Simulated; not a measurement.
**A two-dimensional sheet of Ge of the honeycomb type: a line through an energy map**

Aim: follow the energy of a two-dimensional sheet of Ge of the honeycomb type (2 atoms in the cell) along one coordinate, lattice constant a of the sheet (both vectors scaled alike), with the other held at buckling: height of Ge1 above Ge2 = 0.000 Å.

Computed with an electronic-structure code (DFT PBE, scalar-relativistic, plane waves, PAW, unless a step's input says otherwise).

30 further runs of the same task are left out: 1 that didn't finish, 29 set aside as unsound or not needed.

## Step 1: The starting structure

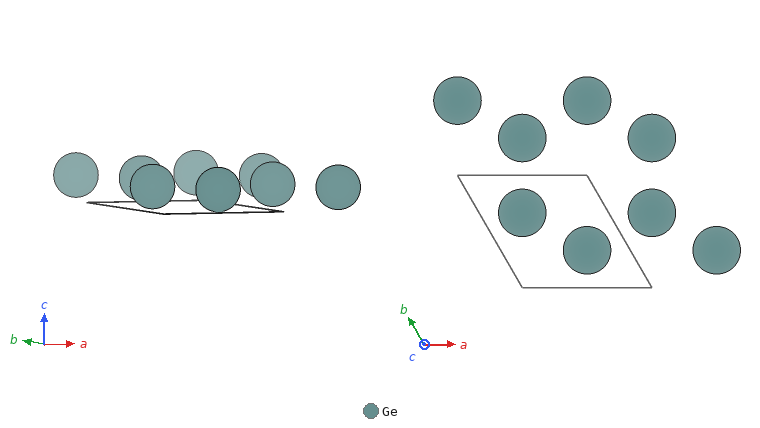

The starting structure, seen from the side (left, normal up) and from above (right) (germanium teal; 2×2 surface cells, with atoms on the cell's edges repeated; the outline under the slab is one cell, and the vacuum is left out).

Coordinates:

```cif
data_structure
_symmetry_space_group_name_H-M 'P6/mmm'
_symmetry_Int_Tables_number 191
_cell_length_a 3.7910
_cell_length_b 3.7910
_cell_length_c 28.0000
_cell_angle_alpha 90.000
_cell_angle_beta 90.000
_cell_angle_gamma 120.000
_cell_volume 348.49
loop_
_atom_site_label
_atom_site_type_symbol
_atom_site_symmetry_multiplicity
_atom_site_Wyckoff_symbol
_atom_site_fract_x
_atom_site_fract_y
_atom_site_fract_z
_atom_site_occupancy
Ge1 Ge 2 d 0.33333 0.66667 0.50000 1
```

This is the geometry of the first run shown, built on a cell relaxed beforehand with the same method.

## Step 2: What is varied

Atoms count from 1 in the order of the input.

The lattice constant and the buckling of a sheet are varied, nothing relaxed.

- lattice constant a of the sheet (both vectors scaled alike): 8 values from 3.791 to 4.246 Å
- buckling: height of Ge1 above Ge2: 8 values from 0.000 to 1.018 Å

Nothing else is relaxed. Points are written as (first, second).

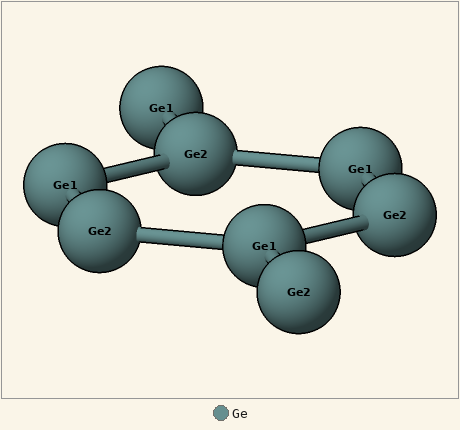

The geometry at (3.791 Å, 0.000 Å).

## Step 3: Point (3.791 Å, 0.000 Å)

The sheet is isolated along c: the input cuts the Coulomb interaction between periodic copies.

File input.yaml:

```yaml
crystal:
  lattice:
    - [3.791, 0.0, 0.0]
    - [-1.8955, 3.2831023057, 0.0]
    - [0.0, 0.0, 28.0]
  atoms:
    - { symbol: Ge, position: [0.3333333333, 0.6666666667, 0.5] }
    - { symbol: Ge, position: [0.6666666667, 0.3333333333, 0.5] }
  periodic: [true, true, false]
basis:
  ecutwfc: 420
kpoints:
  mp_grid: { grid: [12, 12, 1] }
hamiltonian:
  xc: pbe
  pseudopotentials: { kind: paw, paw: { folder: soft_1 } }
scf:
  occupations: { method: gaussian, width: 0.1 }
output:
  forces: true
  stress: true
  eigenvalues: true
```

Run with:

```
$ dft run input.yaml --threads 1 --pin off --max-ram 3072MiB --backend cpu --events-out ev --progress --plain --runs-dir out
```

Output (excerpt; [...] marks lines left out):

```text
Warning: RAYON_NUM_THREADS=1 ignored (pool sized by the plan → 1); use --threads N
[...]
Pseudopotentials: kind: paw
Pseudopotential: Ge, paw, valence charge 14, recommended cutoff 420 eV (normal), <dir>
Functional definition: PBE
[...]
Crystal: 2 atoms, lattice volume = 348.495 Å³
Basis set: ecut = 420 eV, 6849 PW (Γ), exchange–correlation on 54×54×384 points (8 copies of the dense FFT grid, shifted against one another)
Bands: 18, of which v1, the nominal top of the filled ones, is band 14 counted from 1 (13 counted from 0)
Symmetry: 24 space group operations
Space group: P6/mmm (ITA 191), of the structure as read, at distance tolerance 7.0e-5 Å
k-points: 19 of 144
[...]
SCF iter   1: F=—  HF=-8588.379592 eV  |F-HF|=—  |Δ(HF+E_count)|=         —  Δρ=1.46e-2  dr2=6.98e-1  ethr=2.50e-3  ⟨swp⟩=1.6  Hψ=2807  notcnv=0
[...]
SCF iter   6: F=-8588.229655 eV  HF=-8588.229655 eV  |F-HF|=3.48e-7  |Δ(HF+E_count)|=   2.90e-5  Δρ=5.12e-6  dr2=5.73e-8  ethr=3.57e-10  ⟨swp⟩=14.5  Hψ=2518  notcnv=0
[...]
SCF converged after 6 iterations
Free energy (F): -8588.229655 eV
[...]
E sigma→0 (E₀):  -8588.228872 eV
Entropy (-TS):   -0.001567 eV (-0.784 meV/atom)
Fermi energy:    -4.260197 eV
[...]
--- Forces (eV/Å), atoms counted from 1 ---
  atom   1  Ge    -0.00000000     0.00000000    -0.00000000
  atom   2  Ge     0.00000000    -0.00000000     0.00000000
[...]
--- 2D stress c σ (N/m, compression-positive) ---
        9.944747       0.000000       0.000000
        0.000000       9.944747       0.000000
        0.000000       0.000000       0.000000
  P = ½ c Tr σ = 9.9447 N/m
--- Band table (eV; the first three rows and the last of 19) ---
  k-point 0: bands = ["-29.6332", "-29.5703", "-29.5703", "-29.4913", "-29.4913", "-29.3070", "-29.3070", "-29.2077", "-29.2077", "-29.1555", "-17.4439", "-7.9339", "-5.7105", "-5.7105", "-3.4348", "-1.3727", "-0.5945", "-0.5945"]
[...]
  ° read free of the cell's end (the report's vacuum.weakly_bound_levels)
```

Run time: 7.8 s. Hardware: 1 thread of Arm Neoverse V2, shared host; peak memory 0.49 GiB.

This gives work function 4.26 eV.

## Step 4: Grid point (3.856 Å, 0.000 Å)

input.yaml: that of step 3 with these lines changed.

```diff
@@ -2,4 +2,4 @@
   lattice:
-    - [3.791, 0.0, 0.0]
-    - [-1.8955, 3.2831023057, 0.0]
+    - [3.856, 0.0, 0.0]
+    - [-1.928, 3.339393957, 0.0]
     - [0.0, 0.0, 28.0]
```

Run with:

```
$ dft run input.yaml --threads 1 --pin off --max-ram 3072MiB --backend cpu --events-out ev --progress --plain --runs-dir out
```

Output (excerpt; [...] marks lines left out):

```text
[...]
SCF converged after 6 iterations
Free energy (F): -8588.454704 eV
[...]
E sigma→0 (E₀):  -8588.453920 eV
Entropy (-TS):   -0.001567 eV (-0.784 meV/atom)
Fermi energy:    -4.297605 eV
[...]
--- Forces (eV/Å), atoms counted from 1 ---
  atom   1  Ge     0.00000000    -0.00000000     0.00000000
  atom   2  Ge     0.00000000     0.00000000     0.00000000
[...]
--- 2D stress c σ (N/m, compression-positive) ---
        6.910152      -0.000000       0.000000
        0.000000       6.910152       0.000000
        0.000000       0.000000       0.000000
  P = ½ c Tr σ = 6.9102 N/m
--- Band table (eV; the first three rows and the last of 19) ---
  k-point 0: bands = ["-29.6510", "-29.5978", "-29.5978", "-29.5259", "-29.5259", "-29.3596", "-29.3596", "-29.2767", "-29.2767", "-29.2294", "-17.2393", "-7.8051", "-5.8364", "-5.8364", "-4.0151", "-1.3552", "-0.7867", "-0.7867"]
[...]
  ° read free of the cell's end (the report's vacuum.weakly_bound_levels)
```

Wall time 8.3 s (1 thread of Arm Neoverse V2, shared host); peak memory 0.49 GiB.

Read from this run: work function 4.30 eV.

## Step 5: The run at (3.921 Å, 0.000 Å)

input.yaml: that of step 4 with these lines changed.

```diff
@@ -2,4 +2,4 @@
   lattice:
-    - [3.856, 0.0, 0.0]
-    - [-1.928, 3.339393957, 0.0]
+    - [3.921, 0.0, 0.0]
+    - [-1.9605, 3.3956856082, 0.0]
     - [0.0, 0.0, 28.0]
```

Run with:

```
$ dft run input.yaml --threads 1 --pin off --max-ram 3072MiB --backend cpu --events-out ev --progress --plain --runs-dir out
```

Output (excerpt; [...] marks lines left out):

```text
[...]
SCF converged after 7 iterations
Free energy (F): -8588.610850 eV
[...]
E sigma→0 (E₀):  -8588.610214 eV
Entropy (-TS):   -0.001270 eV (-0.635 meV/atom)
Fermi energy:    -4.364942 eV
[...]
--- Forces (eV/Å), atoms counted from 1 ---
  atom   1  Ge    -0.00000000    -0.00000000     0.00000000
  atom   2  Ge    -0.00000000     0.00000000     0.00000000
[...]
--- 2D stress c σ (N/m, compression-positive) ---
        4.649488       0.000000       0.000000
       -0.000000       4.649488       0.000000
        0.000000       0.000000       0.000000
  P = ½ c Tr σ = 4.6495 N/m
--- Band table (eV; the first three rows and the last of 19) ---
  k-point 0: bands = ["-29.6457", "-29.6011", "-29.6011", "-29.5355", "-29.5355", "-29.3858", "-29.3858", "-29.3164", "-29.3164", "-29.2734", "-17.0220", "-7.6688", "-5.9245", "-5.9245", "-4.5408", "-1.3347", "-0.9470", "-0.9470"]
[...]
  ° read free of the cell's end (the report's vacuum.weakly_bound_levels)
```

It took 8.3 s on 1 thread of Arm Neoverse V2, shared host; peak memory 0.5 GiB.

This gives work function 4.36 eV.

## Step 6: Changed: mp_grid.shift [0.5, 0.5, 0.0], n_extra_bands 16, accuracy medium, ecutwfc left out

input.yaml: that of step 5 with these lines changed.

```diff
@@ -9,6 +9,4 @@
   periodic: [true, true, false]
-basis:
-  ecutwfc: 420
 kpoints:
-  mp_grid: { grid: [12, 12, 1] }
+  mp_grid: { grid: [12, 12, 1], shift: [0.5, 0.5, 0.0] }
 hamiltonian:
@@ -18,5 +16,7 @@
   occupations: { method: gaussian, width: 0.1 }
+  n_extra_bands: 16
 output:
   forces: true
+  eigenvalues: true
   stress: true
-  eigenvalues: true
+accuracy: medium
```

Run with:

```
$ dft run input.yaml --threads 1 --pin off --max-ram 3072MiB --backend cpu --events-out ev --progress --plain --runs-dir out
```

Output (excerpt; [...] marks lines left out):

```text
Warning: crystal.symmetry: narrowed to the stabiliser of the k-point mesh — unitary ops 24 → 8; excluded 16 operations that carry a point of the 12×12×1 mesh (shift [0.5, 0.5, 0]) off the mesh (the run samples exactly the mesh kpoints.mp_grid names, as under crystal.symmetry.detect: [...]
Warning: RAYON_NUM_THREADS=1 ignored (pool sized by the plan → 1); use --threads N
scf.n_extra_bands = 16 over 14 filled bands (N_el = 28.0): the run solves 30 bands
[...]
[... 3 set-up lines as earlier in the session ...]
[...]
Crystal: 2 atoms, lattice volume = 372.806 Å³
Basis set: ecut = 420 eV, 7389 PW (Γ), exchange–correlation on 54×54×384 points (8 copies of the dense FFT grid, shifted against one another)
Bands: 30, of which v1, the nominal top of the filled ones, is band 14 counted from 1 (13 counted from 0)
Symmetry: 8 space group operations
k-points: 42 of 144
[...]
SCF iter   1: F=—  HF=-8588.707588 eV  |F-HF|=—  |Δ(HF+E_count)|=         —  Δρ=1.30e-2  dr2=5.53e-1  ethr=1.97e-3  ⟨swp⟩=5.2  Hψ=10740  notcnv=0  defer=1
[...]
SCF iter   7: F=-8588.611232 eV  HF=-8588.611232 eV  |F-HF|=2.02e-8  |Δ(HF+E_count)|=   2.74e-7  Δρ=1.22e-6  dr2=3.09e-9  ethr=1.82e-10  ⟨swp⟩=10.2  Hψ=6793  notcnv=0
[...]
SCF converged after 7 iterations
an eigenvalue changed by more than its tolerance at an iteration that met the thresholds in force, so the SCF went on 1 time: the last check found none over its tolerance
Free energy (F): -8588.611232 eV
[...]
E sigma→0 (E₀):  -8588.611219 eV
Entropy (-TS):   -0.000026 eV (-0.013 meV/atom)
Fermi energy:    -4.423472 eV
[...]
--- Forces (eV/Å), atoms counted from 1 ---
  atom   1  Ge    -0.00573985     0.00331390     0.00000000
  atom   2  Ge     0.00573985    -0.00331390     0.00000000
[...]
--- 2D stress c σ (N/m, compression-positive) ---
        4.413016      -0.006252       0.000000
       -0.006252       4.405797       0.000000
        0.000000       0.000000       0.000000
  P = ½ c Tr σ = 4.4094 N/m
--- Band table (eV; the first three rows and the last of 42) ---
[...]
  ° read free of the cell's end (the report's vacuum.weakly_bound_levels)
```

It took 34 s on 1 thread of Arm Neoverse V2, shared host; peak memory 0.69 GiB.

| run | ending | energy change | gap (eV) | force (eV/Å) | cycles | time |
| --- | --- | --- | --- | --- | --- | --- |
| step 5 | converged | 0 | 0.00 | 0.00 | 7 | 8.3 s |
| variant | converged | -0.2 meV/atom | 0.42 | 0.01 | 7 | 34 s |

Changing the k-point mesh, band count and accuracy level moves the energy by -0.2 meV/atom, and a gap of 0.42 eV opens on the mesh. A gap read on a mesh depends on which points the mesh holds, and a coarse mesh shifts the density too. Cost: 34 s against 8.3 s.

## Step 7: Point (3.986 Å, 0.000 Å)

input.yaml: that of step 5 with these lines changed.

```diff
@@ -2,4 +2,4 @@
   lattice:
-    - [3.921, 0.0, 0.0]
-    - [-1.9605, 3.3956856082, 0.0]
+    - [3.986, 0.0, 0.0]
+    - [-1.993, 3.4519772595, 0.0]
     - [0.0, 0.0, 28.0]
```

Run with:

```
$ dft run input.yaml --threads 1 --pin off --max-ram 3072MiB --backend cpu --events-out ev --progress --plain --runs-dir out
```

Output (excerpt; [...] marks lines left out):

```text
Warning: RAYON_NUM_THREADS=1 ignored (pool sized by the plan → 1); use --threads N
[...]
[... 3 set-up lines as earlier in the session ...]
[...]
Crystal: 2 atoms, lattice volume = 385.268 Å³
Basis set: ecut = 420 eV, 7593 PW (Γ), exchange–correlation on 54×54×384 points (8 copies of the dense FFT grid, shifted against one another)
Bands: 18, of which v1, the nominal top of the filled ones, is band 14 counted from 1 (13 counted from 0)
[... 1 set-up line as earlier in the session ...]
Space group: P6/mmm (ITA 191), of the structure as read, at distance tolerance 7.3e-5 Å
k-points: 19 of 144
[...]
SCF iter   1: F=—  HF=-8588.789751 eV  |F-HF|=—  |Δ(HF+E_count)|=         —  Δρ=1.22e-2  dr2=4.95e-1  ethr=1.77e-3  ⟨swp⟩=1.7  Hψ=2701  notcnv=0
[...]
SCF iter   6: F=-8588.710160 eV  HF=-8588.710160 eV  |F-HF|=1.19e-7  |Δ(HF+E_count)|=   5.52e-7  Δρ=3.38e-6  dr2=2.97e-8  ethr=3.57e-10  ⟨swp⟩=13.8  Hψ=2399  notcnv=0
[...]
SCF converged after 6 iterations
Free energy (F): -8588.710160 eV
[...]
E sigma→0 (E₀):  -8588.709536 eV
Entropy (-TS):   -0.001248 eV (-0.624 meV/atom)
Fermi energy:    -4.395410 eV
[...]
--- Forces (eV/Å), atoms counted from 1 ---
  atom   1  Ge     0.00000000     0.00000000     0.00000000
  atom   2  Ge    -0.00000000    -0.00000000    -0.00000000
[...]
--- 2D stress c σ (N/m, compression-positive) ---
        2.573762       0.000000       0.000000
        0.000000       2.573762       0.000000
        0.000000       0.000000       0.000000
  P = ½ c Tr σ = 2.5738 N/m
--- Band table (eV; the first three rows and the last of 19) ---
  k-point 0: bands = ["-29.6726", "-29.6376", "-29.6376", "-29.5759", "-29.5759", "-29.4432", "-29.4432", "-29.3833", "-29.3833", "-29.3437", "-16.8312", "-7.5504", "-6.0181", "-6.0181", "-5.0525", "-1.3180", "-1.1134", "-1.1134"]
[...]
  ° read free of the cell's end (the report's vacuum.weakly_bound_levels)
```

Wall time 8.2 s (1 thread of Arm Neoverse V2, shared host); peak memory 0.5 GiB.

This gives work function 4.40 eV.

(Continued in part 2 of 2.)
